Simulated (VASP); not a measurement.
**Geometry relaxation of Mg3CdSe2O2 (part 1 of 5)**

System: Mg3CdSe2O2 (P-4m2, 8 atoms in the cell).
Method: Kohn-Sham DFT of a periodic cell, PBE, VASP PAW PBE potentials, recommended, no spin polarisation (VASP 6.6.1).

The structure was built on a prototype by a generator; it need not be a known phase. The run did not end well.

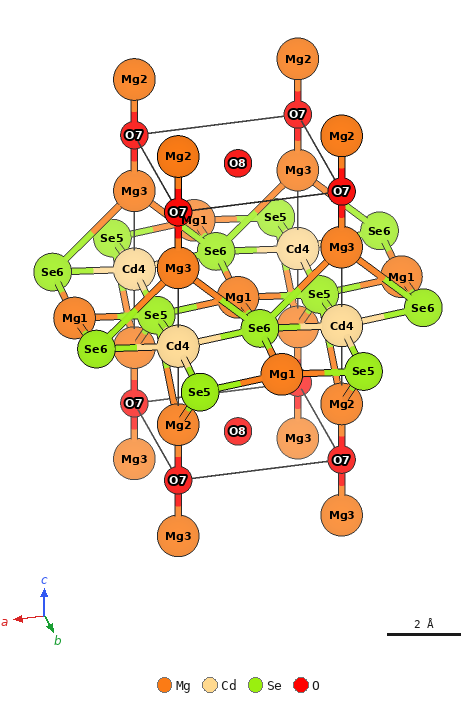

**Figure 1.** The structure as given in the input (ball-and-stick view of the cell of the calculation, seen at an oblique angle; bonded neighbours outside the cell are drawn too; atoms are numbered from 1 in the order of the input).

**INCAR**
```
PREC = Normal
ENCUT = 520
EDIFF = 1E-4
ISMEAR = 0
SIGMA = 0.15
LREAL = False
LASPH = True
NELM = 60
ALGO = Fast
ISIF = 3
LWAVE = False
LCHARG = False
GGA = PE
IBRION = 2
NSW = 24
EDIFFG = -0.08
KPAR = 2
```

**KPOINTS**
```
regular mesh
0
Gamma
  3 3 2
```

**POSCAR**
```
Mg3CdSe2O2
1.0
    4.6536355400      0.0000000000      0.0000000000
    0.0000000000      4.6536355400      0.0000000000
    0.0000000000      0.0000000000      8.3591302700
Mg Cd Se O
3 1 2 2
Direct
    0.5000000000      0.5000000000      0.5000000000
    0.0000000000      0.0000000000      0.2075788600
    0.0000000000      0.0000000000      0.7924211400
    0.0000000000      0.0000000000      0.5000000000
    0.0000000000      0.5000000000      0.4722545500
    0.5000000000      0.0000000000      0.5277454500
    0.0000000000      0.0000000000      0.0000000000
    0.5000000000      0.5000000000      0.0000000000
```

Launch command:
```bash
cat potpaw_PBE.64/Mg/POTCAR potpaw_PBE.64/Cd/POTCAR potpaw_PBE.64/Se/POTCAR potpaw_PBE.64/O/POTCAR > POTCAR
mpirun -np 2 vasp_std > vasp.out
```

**OSZICAR**
```
N       E                     dE             d eps       ncg     rms          rms(c)
DAV:   1     0.270835446950E+03    0.27084E+03   -0.18076E+04   312   0.137E+03
DAV:   2    -0.307240080733E+01   -0.27391E+03   -0.26771E+03   400   0.288E+02
DAV:   3    -0.301034209443E+02   -0.27031E+02   -0.26881E+02   338   0.917E+01
DAV:   4    -0.306003108760E+02   -0.49689E+00   -0.49615E+00   382   0.123E+01
DAV:   5    -0.306073636060E+02   -0.70527E-02   -0.70483E-02   372   0.137E+00    0.216E+01
RMM:   6    -0.275212691992E+02    0.30861E+01   -0.30007E+01   330   0.237E+01    0.367E+01
RMM:   7    -0.209427723120E+02    0.65785E+01   -0.13728E+01   312   0.149E+01    0.114E+01
RMM:   8    -0.186135493551E+02    0.23292E+01   -0.12770E+00   317   0.519E+00    0.727E+00
RMM:   9    -0.215369358404E+02   -0.29234E+01   -0.22845E+00   342   0.642E+00    0.210E+01
RMM:  10    -0.185725932627E+02    0.29643E+01   -0.26578E+00   343   0.490E+00    0.608E+00
RMM:  11    -0.183299068768E+02    0.24269E+00   -0.17206E-01   316   0.173E+00    0.180E+00
RMM:  12    -0.183326891623E+02   -0.27823E-02   -0.20000E-02   305   0.525E-01    0.175E+00
RMM:  13    -0.183743600310E+02   -0.41671E-01   -0.39051E-02   332   0.768E-01    0.288E+00
RMM:  14    -0.183287390075E+02    0.45621E-01   -0.34743E-02   329   0.674E-01    0.132E+00
RMM:  15    -0.183168405585E+02    0.11898E-01   -0.16399E-02   309   0.447E-01    0.621E-01
RMM:  16    -0.183205391201E+02   -0.36986E-02   -0.30394E-03   258   0.232E-01    0.810E-01
RMM:  17    -0.183143531783E+02    0.61859E-02   -0.18799E-03   283   0.173E-01    0.390E-01
RMM:  18    -0.183132031784E+02    0.11500E-02   -0.12461E-03   258   0.119E-01    0.203E-01
RMM:  19    -0.183132089126E+02   -0.57342E-05   -0.10379E-04   164   0.417E-02
   1 F= -.18313209E+02 E0= -.18273236E+02  d E =-.183132E+02
       N       E                     dE             d eps       ncg     rms          rms(c)
DAV:   1    -0.792804145226E+02   -0.60967E+02   -0.12595E+03   324   0.306E+02    0.109E+02
RMM:   2    -0.503546649021E+02    0.28926E+02   -0.13740E+02   317   0.905E+01    0.460E+01
RMM:   3    -0.403202010650E+02    0.10034E+02   -0.56048E+01   318   0.396E+01    0.465E+01
RMM:   4    -0.275536284436E+02    0.12767E+02   -0.11614E+01   327   0.150E+01    0.401E+01
RMM:   5    -0.238380450029E+02    0.37156E+01   -0.45883E+00   319   0.723E+00    0.342E+01
RMM:   6    -0.300639315443E+02   -0.62259E+01   -0.64130E+00   365   0.751E+00    0.265E+01
RMM:   7    -0.230695177953E+02    0.69944E+01   -0.58268E+00   354   0.101E+01    0.119E+01
RMM:   8    -0.244682529469E+02   -0.13987E+01   -0.74714E-01   321   0.340E+00    0.163E+01
RMM:   9    -0.232319098213E+02    0.12363E+01   -0.11721E-01   323   0.152E+00    0.122E+01
RMM:  10    -0.224275896524E+02    0.80432E+00   -0.17067E-01   342   0.135E+00    0.408E+00
RMM:  11    -0.223856840380E+02    0.41906E-01   -0.32279E-02   327   0.794E-01    0.312E+00
RMM:  12    -0.223249502366E+02    0.60734E-01   -0.58486E-02   351   0.886E-01    0.221E+00
RMM:  13    -0.223160462266E+02    0.89040E-02   -0.80972E-03   315   0.465E-01    0.563E-01
RMM:  14    -0.223234592137E+02   -0.74130E-02   -0.80106E-03   317   0.291E-01    0.150E+00
RMM:  15    -0.223194037549E+02    0.40555E-02   -0.86930E-03   317   0.324E-01    0.130E+00
RMM:  16    -0.223232460837E+02   -0.38423E-02   -0.12611E-03   270   0.182E-01    0.178E+00
RMM:  17    -0.223121793297E+02    0.11067E-01   -0.36064E-03   328   0.220E-01    0.154E-01
RMM:  18    -0.223148867871E+02   -0.27075E-02   -0.93557E-04   255   0.201E-01    0.407E-01
RMM:  19    -0.223142471518E+02    0.63964E-03   -0.98819E-05   183   0.563E-02    0.808E-02
RMM:  20    -0.223144924864E+02   -0.24533E-03   -0.14515E-04   174   0.502E-02    0.270E-01
RMM:  21    -0.223143159693E+02    0.17652E-03   -0.19361E-05   125   0.226E-02    0.168E-01
RMM:  22    -0.223142250629E+02    0.90906E-04   -0.34201E-05   139   0.254E-02
   2 F= -.22314225E+02 E0= -.22203523E+02  d E =-.400102E+01
       N       E                     dE             d eps       ncg     rms          rms(c)
DAV:   1    -0.274907401120E+02   -0.51764E+01   -0.89559E+01   318   0.679E+01    0.195E+01
RMM:   2    -0.352788650380E+02   -0.77881E+01   -0.60304E+01   317   0.367E+01    0.167E+01
RMM:   3    -0.250503407757E+02    0.10229E+02   -0.79664E+00   312   0.114E+01    0.110E+01
RMM:   4    -0.324621105978E+02   -0.74118E+01   -0.41563E+00   328   0.639E+00    0.288E+01
RMM:   5    -0.226330554296E+02    0.98291E+01   -0.29836E+00   329   0.548E+00    0.583E+00
RMM:   6    -0.249415068092E+02   -0.23085E+01   -0.44123E+00   356   0.568E+00    0.102E+01
RMM:   7    -0.235363803880E+02    0.14051E+01   -0.37954E-01   321   0.212E+00    0.790E+00
RMM:   8    -0.236272755281E+02   -0.90895E-01   -0.11775E-01   312   0.163E+00    0.890E+00
RMM:   9    -0.225340955431E+02    0.10932E+01   -0.49983E-01   360   0.185E+00    0.189E+00
RMM:  10    -0.226187494306E+02   -0.84654E-01   -0.94347E-02   345   0.782E-01    0.490E+00
RMM:  11    -0.225950261086E+02    0.23723E-01   -0.86373E-03   338   0.369E-01    0.468E+00
RMM:  12    -0.225163680764E+02    0.78658E-01   -0.29153E-02   367   0.557E-01    0.119E+00
RMM:  13    -0.225295317455E+02   -0.13164E-01   -0.65485E-03   323   0.400E-01    0.133E+00
RMM:  14    -0.225683498164E+02   -0.38818E-01   -0.15603E-02   374   0.409E-01    0.381E+00
RMM:  15    -0.225618157744E+02    0.65340E-02   -0.12875E-03   269   0.243E-01    0.385E+00
RMM:  16    -0.225028249595E+02    0.58991E-01   -0.33032E-02   409   0.568E-01    0.113E+00
RMM:  17    -0.225069406554E+02   -0.41157E-02   -0.24849E-03   317   0.284E-01    0.834E-01
RMM:  18    -0.225150349315E+02   -0.80943E-02   -0.51451E-03   340   0.290E-01    0.171E+00
RMM:  19    -0.225074336887E+02    0.76012E-02   -0.51379E-04   245   0.141E-01    0.120E+00
RMM:  20    -0.225021951970E+02    0.52385E-02   -0.66583E-04   259   0.773E-02    0.325E-01
RMM:  21    -0.225025743856E+02   -0.37919E-03   -0.19985E-04   179   0.825E-02    0.176E-01
RMM:  22    -0.225028405198E+02   -0.26613E-03   -0.13677E-04   182   0.532E-02    0.211E-01
RMM:  23    -0.225028300707E+02    0.10449E-04   -0.48158E-05   155   0.496E-02
   3 F= -.22502830E+02 E0= -.22399188E+02  d E =-.418962E+01
       N       E                     dE             d eps       ncg     rms          rms(c)
DAV:   1    -0.226062276311E+02   -0.10339E+00   -0.15778E+00   324   0.952E+00    0.334E+00
RMM:   2    -0.253517007515E+02   -0.27455E+01   -0.92627E-01   312   0.426E+00    0.194E+01
RMM:   3    -0.224976725688E+02    0.28540E+01   -0.68767E-01   328   0.267E+00    0.137E+00
RMM:   4    -0.225066864675E+02   -0.90139E-02   -0.71220E-02   320   0.112E+00    0.648E-01
RMM:   5    -0.225126423040E+02   -0.59558E-02   -0.16471E-02   332   0.484E-01    0.719E-01
RMM:   6    -0.225117202809E+02    0.92202E-03   -0.34357E-03   286   0.267E-01    0.366E-01
RMM:   7    -0.225111515754E+02    0.56871E-03   -0.13759E-03   320   0.166E-01    0.203E-01
RMM:   8    -0.225111220370E+02    0.29538E-04   -0.29091E-04   198   0.923E-02
   4 F= -.22511122E+02 E0= -.22405657E+02  d E =-.419791E+01
       N       E                     dE             d eps       ncg     rms          rms(c)
DAV:   1    -0.225278186518E+02   -0.16667E-01   -0.30278E-01   324   0.423E+00    0.152E+00
RMM:   2    -0.230882714666E+02   -0.56045E+00   -0.37185E-01   312   0.245E+00    0.771E+00
RMM:   3    -0.225020833668E+02    0.58619E+00   -0.15218E-01   327   0.129E+00    0.594E-01
RMM:   4    -0.225081373735E+02   -0.60540E-02   -0.11874E-02   318   0.496E-01    0.381E-01
RMM:   5    -0.225088195198E+02   -0.68215E-03   -0.18040E-03   280   0.201E-01    0.122E-01
RMM:   6    -0.225087801890E+02    0.39331E-04   -0.57944E-04   249   0.102E-01
   5 F= -.22508780E+02 E0= -.22404370E+02  d E =-.419557E+01
       N       E                     dE             d eps       ncg     rms          rms(c)
DAV:   1    -0.226344848648E+02   -0.12567E+00   -0.24294E+00   312   0.980E+00    0.214E+00
RMM:   2    -0.225784277883E+02    0.56057E-01   -0.10459E-01   312   0.215E+00    0.124E+00
RMM:   3    -0.225693755760E+02    0.90522E-02   -0.20641E-02   313   0.820E-01    0.883E-01
RMM:   4    -0.225859560161E+02   -0.16580E-01   -0.73656E-03   318   0.363E-01    0.222E+00
RMM:   5    -0.225659926598E+02    0.19963E-01   -0.10148E-02   333   0.468E-01    0.204E-01
RMM:   6    -0.225663392293E+02   -0.34657E-03   -0.19543E-03   308   0.217E-01    0.116E-01
RMM:   7    -0.225663150856E+02    0.24144E-04   -0.33682E-04   218   0.998E-02
   6 F= -.22566315E+02 E0= -.22463404E+02  d E =-.575349E-01
       N       E                     dE             d eps       ncg     rms          rms(c)
DAV:   1    -0.227272282781E+02   -0.16089E+00   -0.47652E+00   312   0.137E+01    0.312E+00
RMM:   2    -0.226402408461E+02    0.86987E-01   -0.20930E-01   312   0.303E+00    0.286E+00
RMM:   3    -0.230479751125E+02   -0.40773E+00   -0.20491E-01   333   0.152E+00    0.877E+00
RMM:   4    -0.225742439978E+02    0.47373E+00   -0.10080E-01   332   0.109E+00    0.126E+00
RMM:   5    -0.225921672665E+02   -0.17923E-01   -0.23293E-02   329   0.628E-01    0.135E+00
RMM:   6    -0.225915718377E+02    0.59543E-03   -0.73308E-03   302   0.468E-01    0.278E-01
RMM:   7    -0.225922797809E+02   -0.70794E-03   -0.16987E-03   289   0.196E-01    0.565E-01
RMM:   8    -0.225909615743E+02    0.13182E-02   -0.71870E-04   256   0.118E-01    0.157E-01
RMM:   9    -0.225911124832E+02   -0.15091E-03   -0.12106E-04   170   0.628E-02    0.525E-02
RMM:  10    -0.225911438562E+02   -0.31373E-04   -0.53589E-05   168   0.458E-02
   7 F= -.22591144E+02 E0= -.22489460E+02  d E =-.823637E-01
       N       E                     dE             d eps       ncg     rms          rms(c)
DAV:   1    -0.228478873463E+02   -0.25677E+00   -0.71736E+00   314   0.183E+01    0.406E+00
RMM:   2    -0.233988310416E+02   -0.55094E+00   -0.71046E-01   312   0.546E+00    0.119E+01
RMM:   3    -0.227015326038E+02    0.69730E+00   -0.30103E-01   315   0.226E+00    0.477E+00
RMM:   4    -0.226239968048E+02    0.77536E-01   -0.43598E-02   313   0.106E+00    0.109E+00
RMM:   5    -0.226163173497E+02    0.76795E-02   -0.22564E-02   316   0.617E-01    0.932E-01
RMM:   6    -0.226145642101E+02    0.17531E-02   -0.96122E-03   324   0.464E-01    0.307E-01
RMM:   7    -0.226143790518E+02    0.18516E-03   -0.23613E-03   317   0.225E-01    0.231E-01
RMM:   8    -0.226143315645E+02    0.47487E-04   -0.50098E-04   236   0.110E-01
   8 F= -.22614332E+02 E0= -.22512636E+02  d E =-.231877E-01
       N       E                     dE             d eps       ncg     rms          rms(c)
DAV:   1    -0.226178996815E+02   -0.35206E-02   -0.97729E-02   354   0.211E+00    0.463E-01
RMM:   2    -0.226396702331E+02   -0.21771E-01   -0.15846E-02   312   0.687E-01    0.245E+00
RMM:   3    -0.226137820237E+02    0.25888E-01   -0.51488E-03   303   0.357E-01    0.299E-01
RMM:   4    -0.226147309679E+02   -0.94894E-03   -0.82980E-04   248   0.174E-01    0.103E-01
RMM:   5    -0.226148480289E+02   -0.11706E-03   -0.32625E-04   219   0.967E-02    0.789E-02
RMM:   6    -0.226148261910E+02    0.21838E-04   -0.87073E-05   178   0.423E-02
   9 F= -.22614826E+02 E0= -.22512537E+02  d E =-.236823E-01
       N       E                     dE             d eps       ncg     rms          rms(c)
DAV:   1    -0.226627060729E+02   -0.47858E-01   -0.38588E+00   312   0.926E+00    0.159E+00
RMM:   2    -0.231542709068E+02   -0.49156E+00   -0.37217E-01   312   0.306E+00    0.933E+00
RMM:   3    -0.226427059418E+02    0.51156E+00   -0.12300E-01   317   0.151E+00    0.594E-01
RMM:   4    -0.226570288009E+02   -0.14323E-01   -0.17646E-02   315   0.678E-01    0.353E-01
RMM:   5    -0.226586253425E+02   -0.15965E-02   -0.64277E-03   311   0.320E-01    0.363E-01
RMM:   6    -0.226583414670E+02    0.28388E-03   -0.16821E-03   282   0.188E-01    0.185E-01
RMM:   7    -0.226581196722E+02    0.22179E-03   -0.94678E-04   269   0.131E-01    0.817E-02
RMM:   8    -0.226581162703E+02    0.34018E-05   -0.12677E-04   183   0.536E-02
  10 F= -.22658116E+02 E0= -.22555911E+02  d E =-.432901E-01
       N       E                     dE             d eps       ncg     rms          rms(c)
DAV:   1    -0.228449240073E+02   -0.18680E+00   -0.33757E+01   312   0.276E+01    0.501E+00
RMM:   2    -0.250502559289E+02   -0.22053E+01   -0.28378E+00   312   0.879E+00    0.186E+01
RMM:   3    -0.228582428807E+02    0.21920E+01   -0.87834E-01   318   0.416E+00    0.277E+00
RMM:   4    -0.228437066959E+02    0.14536E-01   -0.11246E-01   316   0.174E+00    0.136E+00
RMM:   5    -0.228480649883E+02   -0.43583E-02   -0.30064E-02   322   0.726E-01    0.121E+00
RMM:   6    -0.228448348230E+02    0.32302E-02   -0.24182E-02   312   0.681E-01    0.558E-01
RMM:   7    -0.228429594677E+02    0.18754E-02   -0.67961E-03   315   0.376E-01    0.261E-01
RMM:   8    -0.228426796760E+02    0.27979E-03   -0.21432E-03   283   0.189E-01    0.948E-02
RMM:   9    -0.228427977057E+02   -0.11803E-03   -0.68341E-04   274   0.107E-01    0.350E-02
RMM:  10    -0.228428153844E+02   -0.17679E-04   -0.10839E-04   182   0.444E-02
  11 F= -.22842815E+02 E0= -.22750487E+02  d E =-.227989E+00
       N       E                     dE             d eps       ncg     rms          rms(c)
DAV:   1    -0.228897327688E+02   -0.46935E-01   -0.12371E+02   312   0.537E+01    0.143E+01
RMM:   2    -0.243452160501E+02   -0.14555E+01   -0.11630E+01   314   0.173E+01    0.170E+01
RMM:   3    -0.250827674829E+02   -0.73755E+00   -0.44053E+00   322   0.887E+00    0.123E+01
RMM:   4    -0.234317786670E+02    0.16510E+01   -0.88297E-01   318   0.432E+00    0.650E+00
RMM:   5    -0.233074393751E+02    0.12434E+00   -0.20324E-01   315   0.207E+00    0.474E+00
RMM:   6    -0.232296046343E+02    0.77835E-01   -0.30612E-01   339   0.195E+00    0.211E+00
RMM:   7    -0.232239191540E+02    0.56855E-02   -0.24233E-02   321   0.721E-01    0.165E+00
RMM:   8    -0.232258659830E+02   -0.19468E-02   -0.23447E-02   332   0.595E-01    0.100E+00
RMM:   9    -0.232190499050E+02    0.68161E-02   -0.73695E-03   325   0.356E-01    0.526E-01
RMM:  10    -0.232171453331E+02    0.19046E-02   -0.18099E-03   294   0.177E-01    0.317E-01
RMM:  11    -0.232161321591E+02    0.10132E-02   -0.11989E-03   272   0.130E-01    0.107E-01
RMM:  12    -0.232161705588E+02   -0.38400E-04   -0.94828E-04   272   0.113E-01
  12 F= -.23216171E+02 E0= -.23136356E+02  d E =-.601344E+00
       N       E                     dE             d eps       ncg     rms          rms(c)
DAV:   1    -0.191108762917E+02    0.41053E+01   -0.38822E+02   320   0.968E+01    0.555E+01
RMM:   2    -0.247962599935E+02   -0.56854E+01   -0.65126E+01   318   0.354E+01    0.208E+01
RMM:   3    -0.365023788118E+02   -0.11706E+02   -0.44075E+01   348   0.244E+01    0.278E+01
RMM:   4    -0.259204907837E+02    0.10582E+02   -0.10448E+01   313   0.138E+01    0.227E+01
RMM:   5    -0.234002918036E+02    0.25202E+01   -0.33997E+00   313   0.665E+00    0.183E+01
RMM:   6    -0.243869506493E+02   -0.98666E+00   -0.20869E+00   331   0.371E+00    0.203E+01
RMM:   7    -0.235146003785E+02    0.87235E+00   -0.44513E-01   349   0.188E+00    0.154E+01
RMM:   8    -0.228421790073E+02    0.67242E+00   -0.56384E-01   343   0.297E+00    0.622E+00
RMM:   9    -0.227984995363E+02    0.43679E-01   -0.78807E-02   322   0.114E+00    0.347E+00
RMM:  10    -0.229133550566E+02   -0.11486E+00   -0.11725E-01   350   0.121E+00    0.463E+00
RMM:  11    -0.228241026644E+02    0.89252E-01   -0.14300E-02   317   0.520E-01    0.233E+00
RMM:  12    -0.227618455381E+02    0.62257E-01   -0.43288E-02   346   0.566E-01    0.718E-01
RMM:  13    -0.227600052194E+02    0.18403E-02   -0.39251E-03   303   0.199E-01    0.466E-01
RMM:  14    -0.227582944853E+02    0.17107E-02   -0.94123E-03   346   0.248E-01    0.505E-01
```

Time and hardware: the PBE cell relaxation behind this (8 atoms in its input) lasted 2.8 min of wall time on 2 MPI ranks of Intel Xeon Platinum 8488C (Sapphire Rapids). The host was shared, so the time is rough.
